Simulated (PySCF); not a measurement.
## CH2BNaSi: geometry relaxation

The run: geometry relaxation of CH2BNaSi. Method and program: RKS PBE0-D4/def2-TZVP, density fitting (PySCF 2.14.0).

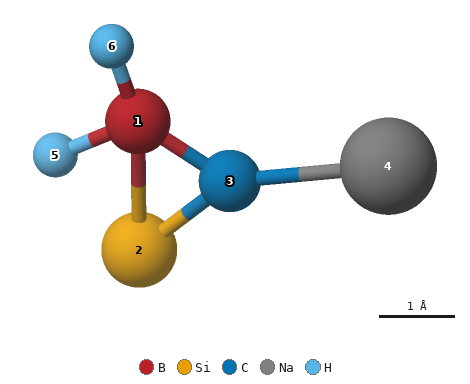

*The input geometry (ball-and-stick view, seen at a tilt; atoms are numbered from 1 in the order of the input). Sticks mark near contacts.*

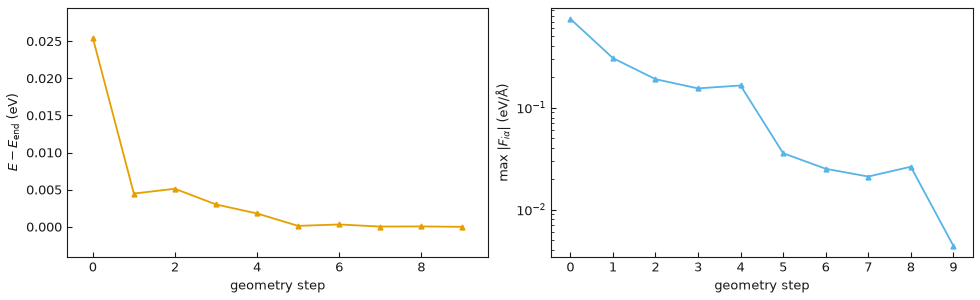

*Progress of the relaxation, step by step (the first geometry is step 0 here and step 1 in the log).*

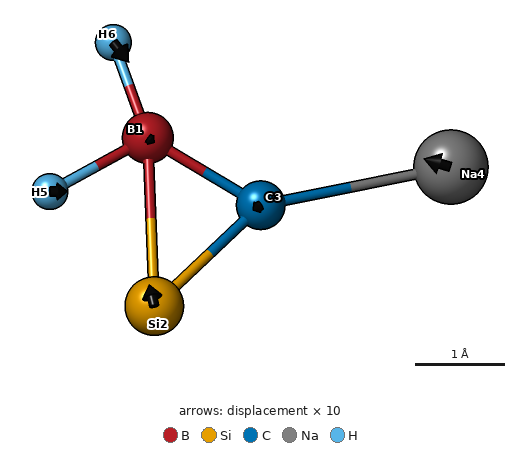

*The starting structure with the displacements as black arrows, magnified 10 times (ball-and-stick view, seen at a tilt). The two geometries are laid on each other by the best rigid fit.*

Na4 moves most after the best rigid fit: 0.033 Å. By element the largest moves are Na 0.033 Å, H 0.030 Å, Si 0.027 Å, C 0.012 Å, B 0.010 Å. Distances before and after: B1–Si2 2.078 → 2.045 Å, Si2–C3 1.796 → 1.769 Å, B1–H6 1.220 → 1.199 Å, C3–Na4 2.246 → 2.229 Å. Over 9 geometry steps the energy falls by 0.025 eV. Largest force component: 0.74 eV/Å at the start, 0.0044 eV/Å at the end. (Atoms are counted from 1 in the order of the input.)

The input and output of the run follow.

### Input file
```python
import json, numpy as np
from pyscf import gto, scf, dft, mp, cc
EV, BOHR = 27.211386245988, 0.529177210903
mol = gto.M(atom="""
B -0.646414 -0.986727 0.277554
Si -0.988652 -0.939185 -1.771643
C -0.095861 0.081521 -0.594208
Na 1.176311 1.894304 -0.218590
H -1.378616 -1.923938 -0.330216
H -0.644976 -1.306648 1.454436
""", basis="def2-tzvp", charge=0, spin=0, max_memory=4335, verbose=0)
def mean_field(mol, dm=None):
    mf = dft.RKS(mol, xc="pbe0").density_fit()
    mf.conv_tol = 1e-9; mf.grids.level = 4
    mf.kernel(dm0=dm)
    if not mf.converged: mf = mf.newton().run(mf.mo_coeff, mf.mo_occ)
    assert mf.converged
    return mf
def d4(mol):
    from pyscf.dispersion.dftd4 import DFTD4Dispersion
    real = gto.M(atom=[(mol.atom_pure_symbol(i), mol.atom_coord(i)) for i in range(6)], unit='B', charge=mol.charge, spin=None, basis='def2-svp', verbose=0)
    r = DFTD4Dispersion(real, xc="pbe0", atm=True).get_dispersion(grad=True); return r["energy"], r["gradient"]
def energy_and_gradient(mol, dm=None):
    mf = mean_field(mol, dm); e, g = d4(mol)
    return mf, (mf.e_tot + e) * EV, (mf.nuc_grad_method().kernel()[:6] + g) * EV / BOHR
out = {}
# rational-function steps on a BFGS-updated Hessian; the first Hessian (eV/A^2) comes from GFN2-xTB
H = np.load("h0.npy"); x = mol.atom_coords(unit="A").ravel(); dm = old = None; trust = 0.2; steps = []
for it in range(90):
    mol.set_geom_(x.reshape(-1, 3), unit="A"); mf, e, g = energy_and_gradient(mol, dm); g = g.ravel(); dm = mf.make_rdm1()
    print(f"relax step {it + 1}: E = {e:.6f} eV, largest force component {abs(g).max():.4f} eV/A", flush=True); steps.append([e, x.reshape(-1, 3).tolist(), (-g).reshape(-1, 3).tolist()])
    if abs(g).max() < 0.008: out['converged'] = True; break
    if old is not None:
        s, z = x - old[0], g - old[1]
        if s @ z > 1e-8: H = H + np.outer(z, z) / (s @ z) - np.outer(H @ s, H @ s) / (s @ H @ s)
        trust = max(0.03, trust / 2) if e > old[2] + 1e-4 else min(0.35, trust * 1.3)
    w, V = np.linalg.eigh(H); w = np.maximum(abs(w), 0.08); f = V.T @ g; M = np.diag(np.append(w, 0.0)); M[-1, :-1] = M[:-1, -1] = f
    dx = V @ (-f / (w - np.linalg.eigvalsh(M)[0])); big = np.linalg.norm(dx.reshape(-1, 3), axis=1).max(); dx *= min(1, trust / big)
    old = (x, g, e); x = x + dx
out.update(energy=e, forces=steps[-1][2], positions=steps[-1][1], steps=steps)
out['s2'] = mf.spin_square()[0]; out['nelec'] = mol.nelec
print(f"Total energy {out['energy']:.6f} eV, <S^2> {out['s2']:.4f}")
json.dump(out, open("out.json", "w"), default=float)
```

Launch command:
```bash
OMP_NUM_THREADS=2 python run.py
```

### What the program printed
```
relax step 1: E = -14029.999522 eV, largest force component 0.7437 eV/A
relax step 2: E = -14030.020505 eV, largest force component 0.3066 eV/A
relax step 3: E = -14030.019860 eV, largest force component 0.1903 eV/A
relax step 4: E = -14030.021973 eV, largest force component 0.1546 eV/A
relax step 5: E = -14030.023188 eV, largest force component 0.1650 eV/A
relax step 6: E = -14030.024858 eV, largest force component 0.0357 eV/A
relax step 7: E = -14030.024668 eV, largest force component 0.0251 eV/A
relax step 8: E = -14030.024951 eV, largest force component 0.0211 eV/A
relax step 9: E = -14030.024934 eV, largest force component 0.0263 eV/A
relax step 10: E = -14030.024987 eV, largest force component 0.0044 eV/A
Total energy -14030.024987 eV, <S^2> 0.0000
```

### Trajectory as extended XYZ (Å, eV, eV/Å), 10 frames, from step=1 to step=10
```
6
Properties=species:S:1:pos:R:3:forces:R:3 step=1 energy=-14029.99952
B    -0.6464   -0.9867    0.2776    0.0168   0.0551  -0.1131
Si   -0.9887   -0.9392   -1.7716    0.3121   0.2635   0.7437
C    -0.0959    0.0815   -0.5942   -0.4059  -0.5693  -0.1411
Na    1.1763    1.8943   -0.2186   -0.0624  -0.0898  -0.0147
H    -1.3786   -1.9239   -0.3302    0.1354   0.2167  -0.0364
H    -0.6450   -1.3066    1.4544    0.0036   0.1246  -0.4382
6
Properties=species:S:1:pos:R:3:forces:R:3 step=2 energy=-14030.02051
B    -0.6471   -0.9867    0.2808    0.0701   0.1365  -0.1116
Si   -0.9732   -0.9278   -1.7316    0.0685   0.1073   0.0075
C    -0.0927    0.0824   -0.5645   -0.2207  -0.3066  -0.1086
Na    1.1536    1.8718   -0.2479    0.0952   0.1346   0.0324
H    -1.3693   -1.9012   -0.3458    0.0063  -0.0050   0.0325
H    -0.6522   -1.3127    1.4270   -0.0197  -0.0664   0.1476
6
Properties=species:S:1:pos:R:3:forces:R:3 step=3 energy=-14030.01986
B    -0.6375   -0.9682    0.2610    0.0316   0.0564  -0.0230
Si   -1.0159   -0.9743   -1.7510    0.0737   0.0794   0.0729
C    -0.1152    0.0688   -0.6387    0.0930   0.1585  -0.0392
Na    1.1619    1.8621   -0.1664   -0.0780  -0.1049  -0.0428
H    -1.3548   -1.8960   -0.3097   -0.1408  -0.1903  -0.0407
H    -0.6225   -1.2617    1.4209    0.0202   0.0014   0.0736
6
Properties=species:S:1:pos:R:3:forces:R:3 step=4 energy=-14030.02197
B    -0.6467   -0.9869    0.2870   -0.0452  -0.0901   0.0731
Si   -0.9798   -0.9306   -1.7279   -0.0780  -0.0913  -0.0874
C    -0.1028    0.0729   -0.5708    0.1123   0.1546   0.0481
Na    1.1657    1.9058   -0.2859   -0.0636  -0.0953  -0.0007
H    -1.3752   -1.9155   -0.3265    0.0760   0.1112   0.0073
H    -0.6476   -1.3110    1.4430   -0.0015   0.0110  -0.0405
6
Properties=species:S:1:pos:R:3:forces:R:3 step=5 energy=-14030.02319
B    -0.6368   -0.9677    0.2750   -0.0178  -0.0317   0.0100
Si   -0.9962   -0.9566   -1.7404    0.0300   0.0381   0.0622
C    -0.1065    0.0791   -0.6111   -0.1139  -0.1650  -0.0408
Na    1.1437    1.8580   -0.2258    0.0787   0.1126   0.0213
H    -1.3671   -1.9031   -0.3149    0.0230   0.0227   0.0087
H    -0.6239   -1.2754    1.4367   -0.0003   0.0243  -0.0612
6
Properties=species:S:1:pos:R:3:forces:R:3 step=6 energy=-14030.02486
B    -0.6416   -0.9760    0.2737    0.0176   0.0357  -0.0197
Si   -0.9980   -0.9471   -1.7397    0.0101   0.0020  -0.0027
C    -0.1075    0.0758   -0.6046   -0.0037   0.0017   0.0034
Na    1.1539    1.8740   -0.2216   -0.0022  -0.0022  -0.0008
H    -1.3620   -1.9056   -0.3189   -0.0285  -0.0267  -0.0094
H    -0.6342   -1.2794    1.4323    0.0065  -0.0097   0.0293
6
Properties=species:S:1:pos:R:3:forces:R:3 step=7 energy=-14030.02467
B    -0.6437   -0.9709    0.2742   -0.0087  -0.0219   0.0041
Si   -0.9894   -0.9527   -1.7411   -0.0171   0.0115  -0.0049
C    -0.1115    0.0797   -0.6045    0.0251   0.0201  -0.0028
Na    1.1516    1.8793   -0.2181   -0.0114  -0.0171  -0.0050
H    -1.3753   -1.8991   -0.3192    0.0247   0.0007   0.0048
H    -0.6252   -1.2840    1.4314   -0.0131   0.0077   0.0040
6
Properties=species:S:1:pos:R:3:forces:R:3 step=8 energy=-14030.02495
B    -0.6416   -0.9720    0.2747   -0.0129  -0.0211   0.0106
Si   -0.9973   -0.9434   -1.7392    0.0011  -0.0043  -0.0025
C    -0.1093    0.0803   -0.6025    0.0006   0.0054  -0.0015
Na    1.1507    1.8791   -0.2216   -0.0005   0.0002  -0.0002
H    -1.3656   -1.9048   -0.3216    0.0093   0.0192   0.0075
H    -0.6330   -1.2802    1.4339    0.0021   0.0015  -0.0137
6
Properties=species:S:1:pos:R:3:forces:R:3 step=9 energy=-14030.02493
B    -0.6440   -0.9731    0.2753    0.0164   0.0263  -0.0051
Si   -0.9950   -0.9400   -1.7397   -0.0018  -0.0022   0.0049
C    -0.1104    0.0820   -0.5995   -0.0048  -0.0095   0.0058
Na    1.1485    1.8817   -0.2245    0.0039   0.0056   0.0025
H    -1.3663   -1.9005   -0.3199   -0.0142  -0.0198  -0.0115
H    -0.6325   -1.2823    1.4336    0.0001   0.0004   0.0035
6
Properties=species:S:1:pos:R:3:forces:R:3 step=10 energy=-14030.02499
B    -0.6430   -0.9704    0.2748    0.0003   0.0016  -0.0037
Si   -0.9976   -0.9411   -1.7392    0.0006   0.0017  -0.0005
C    -0.1114    0.0833   -0.6018   -0.0003   0.0000  -0.0005
Na    1.1477    1.8828   -0.2204   -0.0005  -0.0003  -0.0002
H    -1.3668   -1.9008   -0.3206   -0.0003  -0.0008   0.0007
H    -0.6314   -1.2796    1.4330   -0.0001  -0.0012   0.0044
```

### Results in brief

```csv
quantity,value
outcome,converged
total energy,−14030.0250 eV
largest force (length of the vector) at the end,0.005 eV/Å
hardware,"2 threads of AMD EPYC, 31 GiB of memory available, shared host"
wall time,46 s (CPU time 88 s)
peak memory,1.3 GiB
```
